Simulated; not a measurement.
# States layer by layer in 1T-HfO₂ bilayer

The density of states of 1T-HfO₂ bilayer, projected onto the atoms of each layer (PBE-D3(BJ), 18 × 18 k-points in the plane). Symbols along the top name the layers, the dashed line is the valence edge. The brightest or darkest 1 % of values share one colour.

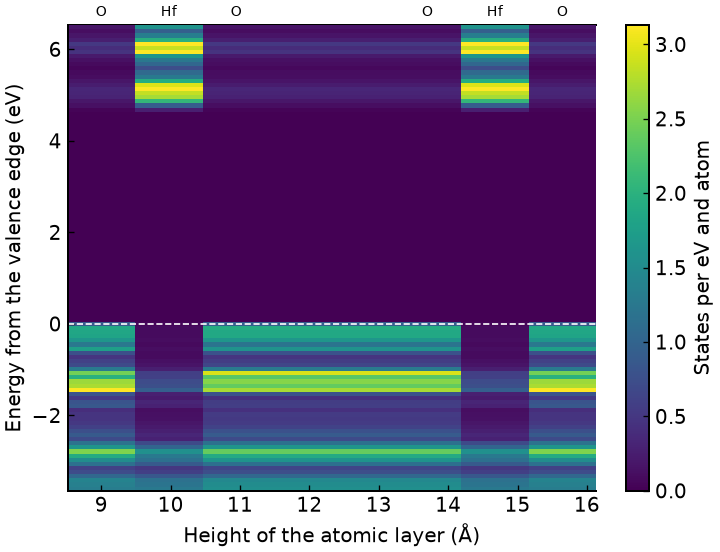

On this mesh of k-points the gap is 4.68 eV, and no layer has states in it. In the top 1 eV of the valence band the O layers at 9.0, 10.9, 13.7 and 15.6 Å have the most states per atom (1.24 per eV), in the lowest 1 eV of the conduction band the Hf layers at 10.0 and 14.7 Å (1.80). Only some of the empty bands were computed, so the map stops below the last of them and may lack states near its top. Spin–orbit coupling is left out. The sheet is a model: the run doesn't tell whether it can be made.

Run time: 97 s on 2 threads of Arm Neoverse N1, shared host (SCF, bands and DOS, PBE-D3(BJ), HfO2, 6 atoms, k-mesh 18×18×1, cutoff 420 eV).
